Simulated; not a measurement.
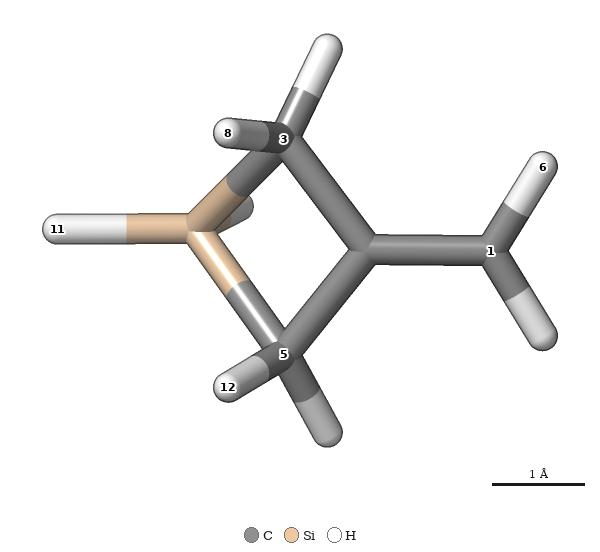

**Figure 1.** The input geometry (stick view, seen at a tilt; atoms are numbered from 1 in the order of the input).

Geometry relaxation, with input and output: C₄H₈Si

- system: C₄H₈Si, SMILES C=C1C[SiH2]C1
- method: RKS PBE0-D4/def2-SVP

Figures and captions count atoms from 1; the log counts them from 0 in places.

Input:
```yaml
crystal:
  periodic: [false, false, false]
  atoms:
    - { symbol: C, position_ang: [0.163219, 1.204546, -1.550054] }
    - { symbol: C, position_ang: [0.043514, 0.603508, -0.350742] }
    - { symbol: C, position_ang: [-1.226995, 0.052636, 0.291015] }
    - { symbol: Si, position_ang: [-0.098162, -1.393979, 0.847965] }
    - { symbol: C, position_ang: [1.157885, 0.015121, 0.510307] }
    - { symbol: H, position_ang: [-0.724342, 1.471555, -2.145039] }
    - { symbol: H, position_ang: [1.15225, 1.442125, -1.972493] }
    - { symbol: H, position_ang: [-1.519713, 0.642552, 1.18869] }
    - { symbol: H, position_ang: [-2.108576, -0.068447, -0.366012] }
    - { symbol: H, position_ang: [-0.023842, -2.51267, -0.152861] }
    - { symbol: H, position_ang: [-0.23517, -1.954629, 2.241031] }
    - { symbol: H, position_ang: [1.300098, 0.598174, 1.448031] }
    - { symbol: H, position_ang: [2.140333, -0.135191, 0.024761] }
basis:
  gaussian: { orbitals: def2-SVP }
hamiltonian:
  xc: pbe0
  dispersion: d4
output:
  forces: true
relax:
  f_tol: 0.003
  max_steps: 120
```

Hardware: 1 thread of Arm Neoverse V1, 24 GiB of memory available, shared host.

Command:
```bash
dft run input.yaml --threads 1 --pin off --max-ram 2560MiB --backend cpu --events-out ev --progress --plain --runs-dir out
```

What the program printed:
```
The last accepted step is kept in [file] (removed where the run ends without a failure and the disk answers)
Engine: dft, aarch64-unknown-linux-gnu
Functional definition: PBE0
  parameter a = 0.25
  parameter kappa = 0.804
  parameter beta = 0.06672455060314922
  exchange = (1 - a)*pbe_x(kappa = kappa, mu = beta*pi^2/3) + a*exact_x
  correlation = pbe_c(beta = beta)
1275 factors; integrals over basis functions are off by at most 4.3e-4 eV
mean field evaluation 1: about -12133.3319 eV, gradient 5.3e1 eV
mean field evaluation 2: about -12128.9410 eV, gradient 6.5e1 eV
mean field evaluation 4: about -12140.7599 eV, gradient 4.9e0 eV
mean field evaluation 8: about -12140.8425 eV, gradient 1.8e-2 eV
mean field -12140.84245163 eV, -446.1677307389 hartree, gradient 3.4e-5 eV, S^2 0.000000; 0 other end points of the search recorded, 0 dependent functions left out
the calculation of the forces begins
reference -12140.84248025 eV, -446.1677317908 hartree; 23, 23 occupied and 91, 91 virtual orbitals, 1275 factors
relax step   1: F+E_penalty+E_count = -12141.08571130 eV  Δ(F+E_penalty+E_count) = +0.000e0 eV  max|allowed force component| = 3.449e-1 eV/Å  Δτ_max = 0.0000 Å  (24 SCF iters, accepted)
these checks for a lower state are left out or cut short: starts, cluster_reference, orbital_swaps, neighbouring_geometries, increment
1275 factors; integrals over basis functions are off by at most 4.1e-4 eV
mean field evaluation 16: about -12140.8358 eV, gradient 2.1e-3 eV
mean field -12140.85887024 eV, -446.1683341115 hartree, gradient 7.5e-6 eV, S^2 0.000000; 0 other end points of the search recorded, 0 dependent functions left out
the calculation of the forces begins
reference -12140.85889875 eV, -446.1683351595 hartree; 23, 23 occupied and 91, 91 virtual orbitals, 1275 factors
relax step   2: F+E_penalty+E_count = -12141.10263855 eV  Δ(F+E_penalty+E_count) = -1.693e-2 eV  max|allowed force component| = 1.273e-1 eV/Å  Δτ_max = 0.0156 Å  (29 SCF iters, accepted)
these checks for a lower state are left out or cut short: starts, cluster_reference, orbital_swaps, neighbouring_geometries, increment
1275 factors; integrals over basis functions are off by at most 4.1e-4 eV
mean field -12140.86045072 eV, -446.1683921932 hartree, gradient 8.3e-6 eV, S^2 0.000000; 0 other end points of the search recorded, 0 dependent functions left out
the calculation of the forces begins
reference -12140.86047921 eV, -446.1683932403 hartree; 23, 23 occupied and 91, 91 virtual orbitals, 1275 factors
relax step   3: F+E_penalty+E_count = -12141.10424579 eV  Δ(F+E_penalty+E_count) = -1.607e-3 eV  max|allowed force component| = 2.663e-2 eV/Å  Δτ_max = 0.0077 Å  (24 SCF iters, accepted)
these checks for a lower state are left out or cut short: starts, cluster_reference, orbital_swaps, neighbouring_geometries, increment
1275 factors; integrals over basis functions are off by at most 4.1e-4 eV
mean field evaluation 32: about -12140.8605 eV, gradient 6.4e-6 eV
mean field -12140.86049006 eV, -446.1683936390 hartree, gradient 6.4e-6 eV, S^2 0.000000; 0 other end points of the search recorded, 0 dependent functions left out
the calculation of the forces begins
reference -12140.86051856 eV, -446.1683946864 hartree; 23, 23 occupied and 91, 91 virtual orbitals, 1275 factors
relax step   4: F+E_penalty+E_count = -12141.10430917 eV  Δ(F+E_penalty+E_count) = -6.337e-5 eV  max|allowed force component| = 1.352e-2 eV/Å  Δτ_max = 0.0034 Å  (23 SCF iters, accepted)
these checks for a lower state are left out or cut short: starts, cluster_reference, orbital_swaps, neighbouring_geometries, increment
1275 factors; integrals over basis functions are off by at most 4.1e-4 eV
mean field -12140.86053048 eV, -446.1683951244 hartree, gradient 3.4e-5 eV, S^2 0.000000; 0 other end points of the search recorded, 0 dependent functions left out
the calculation of the forces begins
reference -12140.86055899 eV, -446.1683961720 hartree; 23, 23 occupied and 91, 91 virtual orbitals, 1275 factors
relax step   5: F+E_penalty+E_count = -12141.10432980 eV  Δ(F+E_penalty+E_count) = -2.064e-5 eV  max|allowed force component| = 9.650e-3 eV/Å  Δτ_max = 0.0012 Å  (19 SCF iters, accepted)
these checks for a lower state are left out or cut short: starts, cluster_reference, orbital_swaps, neighbouring_geometries, increment
1275 factors; integrals over basis functions are off by at most 4.1e-4 eV
mean field -12140.86057255 eV, -446.1683966703 hartree, gradient 7.3e-5 eV, S^2 0.000000; 0 other end points of the search recorded, 0 dependent functions left out
the calculation of the forces begins
reference -12140.86060107 eV, -446.1683977184 hartree; 23, 23 occupied and 91, 91 virtual orbitals, 1275 factors
relax step   6: F+E_penalty+E_count = -12141.10434482 eV  Δ(F+E_penalty+E_count) = -1.501e-5 eV  max|allowed force component| = 6.058e-3 eV/Å  Δτ_max = 0.0030 Å  (19 SCF iters, accepted)
these checks for a lower state are left out or cut short: starts, cluster_reference, orbital_swaps, neighbouring_geometries, increment
1275 factors; integrals over basis functions are off by at most 4.1e-4 eV
mean field -12140.86059715 eV, -446.1683975742 hartree, gradient 1.0e-5 eV, S^2 0.000000; 0 other end points of the search recorded, 0 dependent functions left out
the calculation of the forces begins
reference -12140.86062568 eV, -446.1683986228 hartree; 23, 23 occupied and 91, 91 virtual orbitals, 1275 factors
relax step   7: F+E_penalty+E_count = -12141.10435707 eV  Δ(F+E_penalty+E_count) = -1.226e-5 eV  max|allowed force component| = 5.705e-3 eV/Å  Δτ_max = 0.0037 Å  (23 SCF iters, accepted)
these checks for a lower state are left out or cut short: starts, cluster_reference, orbital_swaps, neighbouring_geometries, increment
1275 factors; integrals over basis functions are off by at most 4.1e-4 eV
mean field -12140.86060407 eV, -446.1683978287 hartree, gradient 4.4e-5 eV, S^2 0.000000; 0 other end points of the search recorded, 0 dependent functions left out
the calculation of the forces begins
reference -12140.86063261 eV, -446.1683988776 hartree; 23, 23 occupied and 91, 91 virtual orbitals, 1275 factors
relax step   8: F+E_penalty+E_count = -12141.10436250 eV  Δ(F+E_penalty+E_count) = -5.426e-6 eV  max|allowed force component| = 2.939e-3 eV/Å  Δτ_max = 0.0028 Å  (19 SCF iters, accepted)
1275 factors; integrals over basis functions are off by at most 4.1e-4 eV
mean field evaluation 64: about -12140.8606 eV, gradient 1.5e-3 eV
```

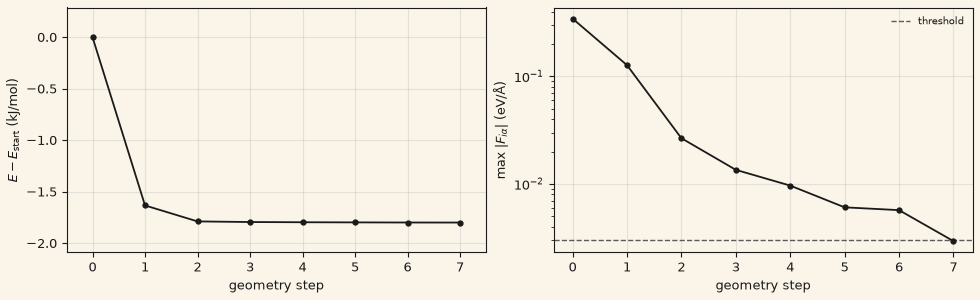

**Figure 2.** Progress of the relaxation, step by step (the first geometry is step 0 here and step 1 in the log).

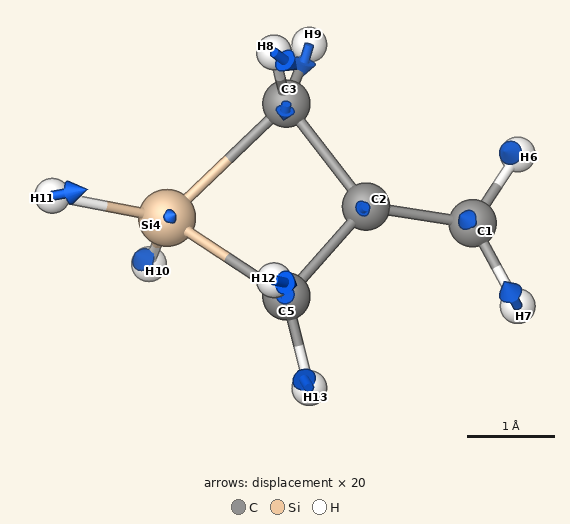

**Figure 3.** The starting structure with the displacements as blue arrows, magnified 20 times (ball-and-stick view, seen at a tilt). The two geometries are laid on each other by the best rigid fit. The energy falls by 1.80 kJ/mol in 7 geometry steps. Largest force component: 0.34 eV/Å at the start, 0.0029 eV/Å at the end. The largest moves after the best rigid fit, 0.025 Å, are those of H6 and H7. By element the largest moves are H 0.025 Å, C 0.016 Å, Si 0.008 Å. Distances before and after: C3–Si4 1.918 → 1.903 Å, Si4–H11 1.508 → 1.496 Å, C1–C2 1.347 → 1.336 Å, Si4–H10 1.503 → 1.493 Å. (Atoms are counted from 1 in the order of the input.)

```
mean field -12140.86060407 eV, -446.1683978287 hartree, gradient 4.4e-5 eV, S^2 0.000000; 1 other end points of the search recorded, 0 dependent functions left out
the calculation of the forces begins
reference -12140.86063261 eV, -446.1683988776 hartree; 23, 23 occupied and 91, 91 virtual orbitals, 1275 factors
Total energy: -12141.10439104 eV, -446.1773568345 hartree
Atom 0 at     0.161857     1.207336    -1.534667 Å, force     0.000027    -0.000264    -0.001000 eV/Å
Atom 1 at     0.043622     0.594263    -0.353945 Å, force    -0.000239     0.000447     0.001207 eV/Å
Atom 2 at    -1.219911     0.044233     0.284385 Å, force    -0.000298     0.002058     0.000205 eV/Å
Atom 3 at    -0.098190    -1.385974     0.849256 Å, force    -0.000170    -0.002939    -0.000009 eV/Å
Atom 4 at     1.151798     0.006900     0.502478 Å, force     0.000493     0.002847     0.000791 eV/Å
Atom 5 at    -0.719432     1.480032    -2.121766 Å, force     0.000114     0.000217     0.000721 eV/Å
Atom 6 at     1.143487     1.451109    -1.950236 Å, force    -0.000234    -0.000595     0.000302 eV/Å
Atom 7 at    -1.513739     0.641250     1.166690 Å, force     0.000356    -0.000698    -0.000787 eV/Å
Atom 8 at    -2.091460    -0.082765    -0.371396 Å, force     0.000828    -0.000623    -0.000399 eV/Å
Atom 9 at    -0.025458    -2.507042    -0.133366 Å, force    -0.000061     0.000515     0.000681 eV/Å
Atom 10 at    -0.234307    -1.931928     2.235684 Å, force     0.000131     0.000484    -0.000545 eV/Å
Atom 11 at     1.298325     0.597017     1.425253 Å, force    -0.000095    -0.000874    -0.000608 eV/Å
Atom 12 at     2.123907    -0.149129     0.016231 Å, force    -0.000851    -0.000575    -0.000560 eV/Å
Dipole moment:    -0.008650    -0.016968     0.091237 e Å
```

Trajectory as extended XYZ (Å, eV, eV/Å), 8 frames, from step=1 to step=8:
```
13
Properties=species:S:1:pos:R:3:forces:R:3 step=1 energy=-12141.08571
C     0.1632    1.2045   -1.5501   -0.0340  -0.1670   0.3449
C     0.0435    0.6035   -0.3507    0.0329   0.1159  -0.3441
C    -1.2270    0.0526    0.2910    0.0476   0.0151   0.0317
Si   -0.0982   -1.3940    0.8480    0.0073   0.1189  -0.0624
C     1.1579    0.0151    0.5103   -0.0519   0.0165   0.0228
H    -0.7243    1.4716   -2.1450    0.2191  -0.0682   0.1581
H     1.1522    1.4421   -1.9725   -0.2464  -0.0612   0.1153
H    -1.5197    0.6426    1.1887    0.0859  -0.1209  -0.2253
H    -2.1086   -0.0684   -0.3660    0.2301   0.0231   0.1502
H    -0.0238   -2.5127   -0.1529   -0.0097   0.1386   0.1312
H    -0.2352   -1.9546    2.2410    0.0190   0.0774  -0.1909
H     1.3001    0.5982    1.4480   -0.0466  -0.1188  -0.2374
H     2.1403   -0.1352    0.0248   -0.2532   0.0306   0.1060
13
Properties=species:S:1:pos:R:3:forces:R:3 step=2 energy=-12141.10264
C     0.1622    1.2009   -1.5400   -0.0051  -0.0042   0.0561
C     0.0434    0.6015   -0.3501    0.0037  -0.0559  -0.0518
C    -1.2217    0.0503    0.2886    0.0338  -0.0099   0.0241
Si   -0.0980   -1.3900    0.8463    0.0055   0.1273  -0.0358
C     1.1530    0.0130    0.5070   -0.0380  -0.0092   0.0175
H    -0.7207    1.4690   -2.1301    0.0553  -0.0153   0.0345
H     1.1459    1.4395   -1.9585   -0.0611  -0.0132   0.0239
H    -1.5133    0.6437    1.1769    0.0191  -0.0422  -0.0580
H    -2.0961   -0.0727   -0.3674    0.0548   0.0075   0.0381
H    -0.0243   -2.5051   -0.1460   -0.0020   0.0303   0.0266
H    -0.2341   -1.9452    2.2316    0.0041   0.0174  -0.0419
H     1.2960    0.5994    1.4353   -0.0094  -0.0417  -0.0608
H     2.1281   -0.1391    0.0211   -0.0606   0.0092   0.0275
13
Properties=species:S:1:pos:R:3:forces:R:3 step=3 energy=-12141.10425
C     0.1620    1.2010   -1.5368    0.0006  -0.0044  -0.0076
C     0.0435    0.5952   -0.3525   -0.0023   0.0208   0.0251
C    -1.2202    0.0485    0.2877    0.0193  -0.0266  -0.0048
Si   -0.0978   -1.3853    0.8454    0.0004   0.0236  -0.0017
C     1.1516    0.0111    0.5058   -0.0187  -0.0252  -0.0076
H    -0.7192    1.4694   -2.1257   -0.0046   0.0046  -0.0031
H     1.1436    1.4405   -1.9542    0.0052   0.0036  -0.0026
H    -1.5100    0.6416    1.1736    0.0011   0.0093   0.0009
H    -2.0932   -0.0750   -0.3664   -0.0042  -0.0019  -0.0017
H    -0.0244   -2.4997   -0.1440    0.0003  -0.0063  -0.0036
H    -0.2337   -1.9380    2.2287   -0.0006  -0.0048   0.0066
H     1.2933    0.5975    1.4314   -0.0008   0.0092   0.0009
H     2.1250   -0.1414    0.0215    0.0043  -0.0020  -0.0009
13
Properties=species:S:1:pos:R:3:forces:R:3 step=4 energy=-12141.10431
C     0.1619    1.2018   -1.5365   -0.0005   0.0098   0.0075
C     0.0435    0.5964   -0.3517    0.0012  -0.0123  -0.0135
C    -1.2197    0.0471    0.2869   -0.0035   0.0010   0.0041
Si   -0.0979   -1.3849    0.8468    0.0004  -0.0003  -0.0027
C     1.1512    0.0099    0.5050    0.0024  -0.0003   0.0040
H    -0.7193    1.4725   -2.1244   -0.0015  -0.0010  -0.0025
H     1.1436    1.4427   -1.9534    0.0019   0.0002  -0.0016
H    -1.5110    0.6418    1.1715   -0.0038   0.0029   0.0021
H    -2.0921   -0.0778   -0.3680   -0.0028   0.0003  -0.0007
H    -0.0246   -2.5005   -0.1416    0.0000  -0.0038  -0.0004
H    -0.2339   -1.9374    2.2305   -0.0002   0.0005   0.0015
H     1.2946    0.5977    1.4296    0.0032   0.0030   0.0024
H     2.1241   -0.1440    0.0199    0.0030   0.0002  -0.0002
13
Properties=species:S:1:pos:R:3:forces:R:3 step=5 energy=-12141.10433
C     0.1619    1.2028   -1.5361   -0.0003   0.0008   0.0026
C     0.0435    0.5959   -0.3521    0.0007  -0.0027  -0.0097
C    -1.2198    0.0469    0.2868   -0.0013  -0.0001   0.0019
Si   -0.0979   -1.3852    0.8468   -0.0003  -0.0015   0.0015
C     1.1514    0.0096    0.5049    0.0012   0.0006   0.0027
H    -0.7193    1.4726   -2.1245    0.0000   0.0017   0.0005
H     1.1437    1.4436   -1.9530    0.0000   0.0010   0.0001
H    -1.5111    0.6421    1.1711   -0.0016   0.0002  -0.0001
H    -2.0924   -0.0780   -0.3680   -0.0007   0.0000  -0.0002
H    -0.0247   -2.5015   -0.1410   -0.0001  -0.0007   0.0004
H    -0.2339   -1.9371    2.2308    0.0000   0.0007   0.0001
H     1.2949    0.5979    1.4292    0.0018   0.0001   0.0004
H     2.1243   -0.1443    0.0198    0.0006   0.0000  -0.0001
13
Properties=species:S:1:pos:R:3:forces:R:3 step=6 energy=-12141.10434
C     0.1619    1.2039   -1.5359   -0.0002   0.0020   0.0020
C     0.0435    0.5948   -0.3530    0.0004   0.0061  -0.0032
C    -1.2200    0.0460    0.2861    0.0005  -0.0004  -0.0003
Si   -0.0980   -1.3855    0.8474   -0.0004  -0.0035   0.0047
C     1.1516    0.0087    0.5042   -0.0005  -0.0004  -0.0005
H    -0.7194    1.4753   -2.1236    0.0011  -0.0009   0.0006
H     1.1436    1.4460   -1.9523   -0.0011  -0.0008   0.0004
H    -1.5116    0.6421    1.1698    0.0005  -0.0015  -0.0017
H    -2.0924   -0.0793   -0.3687    0.0013  -0.0006   0.0000
H    -0.0249   -2.5035   -0.1387   -0.0001   0.0015   0.0011
H    -0.2340   -1.9356    2.2322    0.0000   0.0006  -0.0010
H     1.2957    0.5980    1.4280   -0.0003  -0.0014  -0.0018
H     2.1245   -0.1456    0.0191   -0.0013  -0.0006  -0.0002
13
Properties=species:S:1:pos:R:3:forces:R:3 step=7 energy=-12141.10436
C     0.1619    1.2062   -1.5350    0.0001  -0.0032  -0.0019
C     0.0436    0.5944   -0.3536    0.0000   0.0050   0.0002
C    -1.2200    0.0449    0.2851    0.0003   0.0027   0.0005
Si   -0.0981   -1.3857    0.8485   -0.0003  -0.0057   0.0018
C     1.1517    0.0076    0.5032   -0.0003   0.0028   0.0005
H    -0.7194    1.4780   -2.1226    0.0009   0.0006   0.0016
H     1.1436    1.4488   -1.9512   -0.0011   0.0005   0.0014
H    -1.5129    0.6416    1.1679    0.0008  -0.0015  -0.0018
H    -2.0920   -0.0813   -0.3702    0.0018  -0.0010  -0.0001
H    -0.0252   -2.5055   -0.1357   -0.0001   0.0014   0.0015
H    -0.2342   -1.9336    2.2343    0.0002   0.0010  -0.0014
H     1.2972    0.5975    1.4264   -0.0005  -0.0015  -0.0019
H     2.1243   -0.1476    0.0175   -0.0018  -0.0010  -0.0005
13
Properties=species:S:1:pos:R:3:forces:R:3 step=8 energy=-12141.10436
C     0.1619    1.2073   -1.5347    0.0000  -0.0003  -0.0010
C     0.0436    0.5943   -0.3539   -0.0002   0.0004   0.0012
C    -1.2199    0.0442    0.2844   -0.0003   0.0021   0.0002
Si   -0.0982   -1.3860    0.8493   -0.0002  -0.0029   0.0000
C     1.1518    0.0069    0.5025    0.0005   0.0028   0.0008
H    -0.7194    1.4800   -2.1218    0.0001   0.0002   0.0007
H     1.1435    1.4511   -1.9502   -0.0002  -0.0006   0.0003
H    -1.5137    0.6412    1.1667    0.0004  -0.0007  -0.0008
H    -2.0915   -0.0828   -0.3714    0.0008  -0.0006  -0.0004
H    -0.0255   -2.5070   -0.1334   -0.0001   0.0005   0.0007
H    -0.2343   -1.9319    2.2357    0.0001   0.0005  -0.0005
H     1.2983    0.5970    1.4253   -0.0001  -0.0009  -0.0006
H     2.1239   -0.1491    0.0162   -0.0009  -0.0006  -0.0006
```

Results in brief:

```json
{"quantity": "outcome", "value": "converged"}
{"quantity": "total energy", "value": "−12141.1044 eV"}
{"quantity": "mean-field energy", "value": "−12140.8606 eV"}
{"quantity": "largest force (length of the vector) at the end", "value": "0.003 eV/Å"}
{"quantity": "wall time", "value": "50 s"}
{"quantity": "peak memory", "value": "0.26 GiB"}
```
